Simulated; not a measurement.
LaPb3: single-point calculation

System: LaPb3 (Pm-3m, 4 atoms in the cell).
Method: DFT PBE, scalar-relativistic, plane waves, PAW, no spin polarisation.

The structure was built on a prototype by a generator; it need not be a known phase. Figures and captions count atoms from 1; the log counts them from 0 in places.

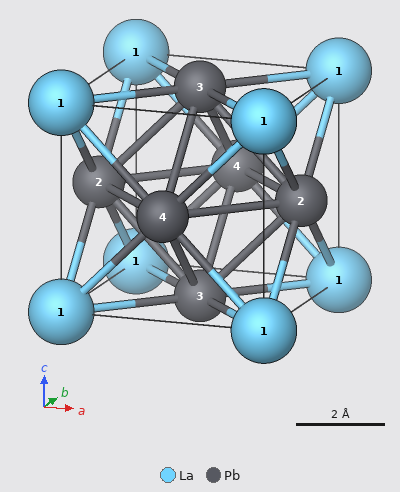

*The input geometry (ball-and-stick view of the cell of the calculation, seen slightly off an axis; atoms are numbered from 1 in the order of the input). An atom can appear more than once, as a periodic image.*

### Input file
```yaml
crystal:
  lattice:
    - [4.9222976, 0.0, 0.0]
    - [0.0, 4.9222976, 0.0]
    - [0.0, 0.0, 4.9222976]
  atoms:
    - { symbol: La, position: [0.0, 0.0, 0.0] }
    - { symbol: Pb, position: [0.0, 0.5, 0.5] }
    - { symbol: Pb, position: [0.5, 0.5, 0.0] }
    - { symbol: Pb, position: [0.5, 0.0, 0.5] }
basis:
  ecutwfc: 420
kpoints:
  mp_grid: { grid: [4, 4, 4] }
hamiltonian:
  xc: pbe
scf:
  occupations: { method: gaussian, width: 0.1 }
output:
  forces: true
  stress: true
  eigenvalues: true
```

Run as:
```bash
dft run input.yaml --threads 8 --pin off --max-ram 14336MiB --backend cpu --events-out ev --progress --plain --runs-dir out
```

### The program's output
```
Engine: dft, x86_64-unknown-linux-gnu
Pseudopotentials: kind: paw
Pseudopotential: La, paw, valence charge 11, recommended cutoff 420 eV (normal), La.paw
Pseudopotential: Pb, paw, valence charge 14, recommended cutoff 420 eV (normal), Pb.paw
Functional definition: PBE
  parameter kappa = 0.804
  parameter beta = 0.06672455060314922
  exchange = pbe_x(kappa = kappa, mu = beta*pi^2/3)
  correlation = pbe_c(beta = beta)
Crystal: 4 atoms, lattice volume = 119.262 Å³
Basis set: ecut = 420 eV, 2325 PW (Γ), exchange–correlation on 72×72×72 points (8 copies of the dense FFT grid, shifted against one another)
Bands: 32, of which v1, the nominal top of the filled ones, is band 27 counted from 1 (26 counted from 0)
Symmetry: 48 space group operations
Space group: Pm-3m (ITA 221), of the structure as read, at distance tolerance 4.9e-5 Å
k-points: 10 of 64
Non-local potential: La, projectors of the file, l = 0: 3, l = 1: 2, l = 2: 2, l = 3: 3
Non-local potential: Pb, projectors of the file, l = 0: 2, l = 1: 2, l = 2: 2, l = 3: 2
PAW form: soft (Blöchl's): semilocal exchange-correlation on the pseudo side does not see the compensation charge
PAW one-centre angular grid: La, 590 points (default); XC on 64 Gauss nodes
PAW one-centre angular grid: Pb, 590 points (default); XC on 64 Gauss nodes
Initial density: superposition of atomic densities (neutral atoms: chi_scale 0, normalization atom), corrected by the library's trained network
Initial wavefunctions: pseudopotential atomic-orbital guess
Functional: x = pbe(κ = 0.804, μ = 0.2195149727645171), c = pbe(β = 0.06672455060314922)
SCF iter   1: F=—  HF=-41970.982912 eV  |F-HF|=—  |Δ(HF+E_count)|=         —  Δρ=2.73e-3  dr2=3.32e-2  ethr=1.77e-3  ⟨swp⟩=5.7  Hψ=1267  notcnv=0
preconditioner: auto → Resta (q_TF=auto, 2.383 Å⁻¹)  ε∞=3.8  [insulator: Δε(μ)=0.231 eV  Ē_g=14.624 eV  σ=0.100 eV  W_gap=0.62  n_scr=26 (ndim 8)  ℏωp=24.3 eV  f_vac=0.000  D(μ)=4.48/eV (n_scr^D=32)  ε∞_Penn≈3.8]
SCF iter   2: F=—  HF=-41970.979319 eV  |F-HF|=—  |Δ(HF+E_count)|=   3.59e-3  Δρ=1.07e-3  dr2=1.68e-3  ethr=6.27e-5  ⟨swp⟩=2.3  Hψ=578  notcnv=0  defer=4
SCF iter   3: F=—  HF=-41970.979274 eV  |F-HF|=—  |Δ(HF+E_count)|=   4.52e-5  Δρ=4.85e-4  dr2=3.70e-4  ethr=3.17e-6  ⟨swp⟩=2.1  Hψ=564  notcnv=0  defer=4
SCF iter   4: F=—  HF=-41970.979274 eV  |F-HF|=—  |Δ(HF+E_count)|=   2.21e-7  Δρ=8.31e-5  dr2=7.84e-6  ethr=6.99e-7  ⟨swp⟩=2.1  Hψ=419  notcnv=0  defer=4
SCF iter   5: F=—  HF=-41970.979286 eV  |F-HF|=—  |Δ(HF+E_count)|=   1.23e-5  Δρ=2.54e-5  dr2=7.87e-7  ethr=1.48e-8  ⟨swp⟩=2.1  Hψ=589  notcnv=0  defer=3
SCF iter   6: F=-41970.979286 eV  HF=-41970.979286 eV  |F-HF|=5.70e-9  |Δ(HF+E_count)|=   1.40e-7  Δρ=7.24e-6  dr2=6.34e-8  ethr=1.89e-10  ⟨swp⟩=9.9  Hψ=1643  notcnv=0
SCF 1 converged in 6 iterations: F = -41970.979286 eV  dr2 = 6.34e-8
  greatest PAW one-centre occupation: 0.978 electrons in one spin orbital (limit 2), on the Pb atom at site 2 (counted from 0), in its partial waves of l = 2
```

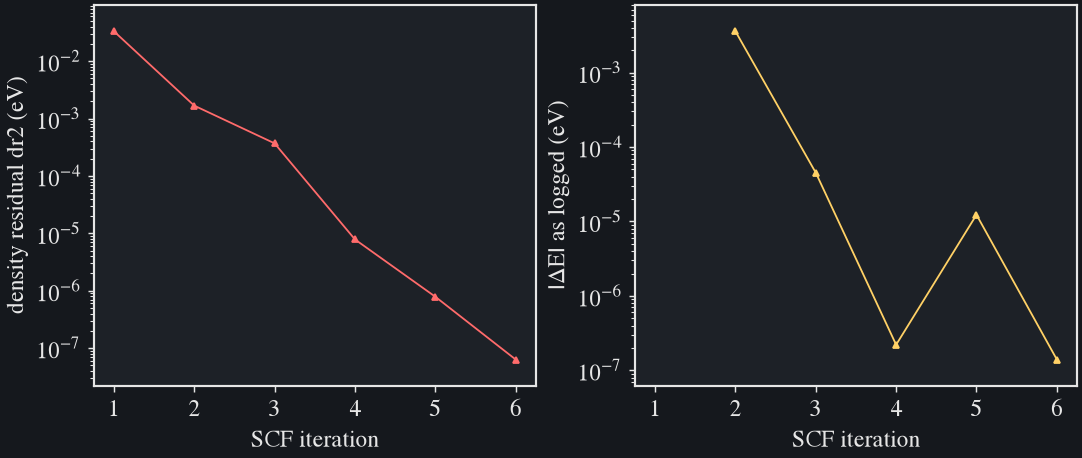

*Convergence of the self-consistent field: density residual dr2 and size of the energy change against the SCF iteration.*

The residual falls at every step.

```
SCF converged after 6 iterations
Free energy (F): -41970.979286 eV
Harris-Foulkes:  -41970.979286 eV  (|F-HF|=5.70e-9)
Internal energy: -41970.955973 eV  (E = F + TS)
E sigma→0 (E₀):  -41970.967629 eV
Entropy (-TS):   -0.023313 eV (-5.828 meV/atom)
Fermi energy:    12.093230 eV
--- Per-component energies (eV) ---
  E_band       = -102.007716
  E_kinetic    = 1063.736311
  E_local      = -3327.262778  (includes V_loc(G=0)·N_el)
  E_nonlocal   = 1145.359898
  E_hartree    = 1319.436382
  E_xc         = -801.540573
  E_vxc        = -545.461161  (∫ρ·V_xc dr)
  E_paw        = -36638.954323  (= ΣΔE_a)
  E_vpaw       = -1077.264034  (= ΣTr[D̂ρ^β])
  E_aug_tail   = 0.000143  (compensation charges beyond the density's cutoff)
  E_ewald      = -4731.731032
  E_smearing   = -0.023313  (= −TS)
  E_closure    = -0.000000  (closes the sum)
  Σ components = -41970.979286   (vs F -41970.979286, Δ=0.00e0)
--- Forces (eV/Å), atoms counted from 1 ---
  atom   1  La    -0.00000000     0.00000000    -0.00000000
  atom   2  Pb     0.00000000     0.00000000     0.00000000
  atom   3  Pb     0.00000000    -0.00000000    -0.00000000
  atom   4  Pb     0.00000000    -0.00000000     0.00000000
  max |Σ_I F_I| component: 5.43e-29 eV/Å
--- Stress (GPa, compression-positive) ---
        2.253246      -0.000000       0.000000
       -0.000000       2.253246       0.000000
        0.000000       0.000000       2.253246
  P = ⅓ Tr σ = 2.2532 GPa (22.532 kbar)
--- Band table (eV; the first three rows and the last of 10) ---
  k-point 0: bands = ["-21.0307", "-5.0385", "-5.0385", "-5.0385", "-5.0256", "-4.8759", "-4.8759", "-4.7947", "-4.7947", "-4.7947", "-4.7861", "-4.7861", "-4.7861", "-4.7460", "-4.7460", "-4.6064", "-4.6001", "-4.6001", "-4.6001", "0.9481", "5.1641", "5.1641", "9.6629", "9.6629", "9.6629", "12.7878", "12.7878", "12.7878", "13.5236", "13.5236", "13.6772", "13.6855"]
  k-point 1: bands = ["-21.0292", "-5.1202", "-5.0884", "-5.0884", "-5.0289", "-4.9212", "-4.9212", "-4.9089", "-4.8394", "-4.8043", "-4.8000", "-4.7454", "-4.6689", "-4.6689", "-4.6530", "-4.6368", "-4.6001", "-4.5302", "-4.5302", "1.3929", "4.2580", "5.2914", "9.6872", "9.6872", "10.4287", "11.1744", "12.1981", "12.1981", "13.6200", "13.6628", "13.7181", "13.7349"]
  k-point 2: bands = ["-21.0276", "-5.2206", "-5.1667", "-5.1667", "-5.0184", "-4.8620", "-4.8317", "-4.8194", "-4.8194", "-4.8149", "-4.7932", "-4.7932", "-4.7815", "-4.7482", "-4.6851", "-4.6140", "-4.6001", "-4.4185", "-4.4185", "2.3033", "2.9896", "5.4383", "9.6500", "9.6500", "10.3007", "11.7675", "12.1073", "12.1073", "12.8330", "13.6586", "13.7411", "13.7431"]
  k-point 9: bands = ["-21.0237", "-4.9467", "-4.9467", "-4.9467", "-4.9183", "-4.8980", "-4.8980", "-4.8980", "-4.8494", "-4.8494", "-4.8494", "-4.7806", "-4.7806", "-4.7806", "-4.7561", "-4.7561", "-4.6172", "-4.6172", "-4.6172", "3.6733", "3.6733", "3.6733", "7.7022", "9.4471", "9.4471", "9.4471", "13.5568", "13.5568", "13.5568", "13.6663", "13.6663", "13.6663"]
```

### Results in brief

```csv
quantity,value
outcome,converged
space group (tolerance 0.01 Å),Pm-3m (221)
electrons treated,53
free energy,−41970.9793 eV
Fermi energy,12.093 eV
gap on the k-point mesh,none (metallic)
pressure,2.25 GPa
largest force (length of the vector),under 0.001 eV/Å
hardware,"8 threads of AMD EPYC (Zen 3), 32 GiB of memory available, shared host"
wall time,0.91 s (CPU time 4.1 s)
peak memory,0.57 GiB
```

### Remarks

Spin–orbit coupling is left out, which matters for Pb.
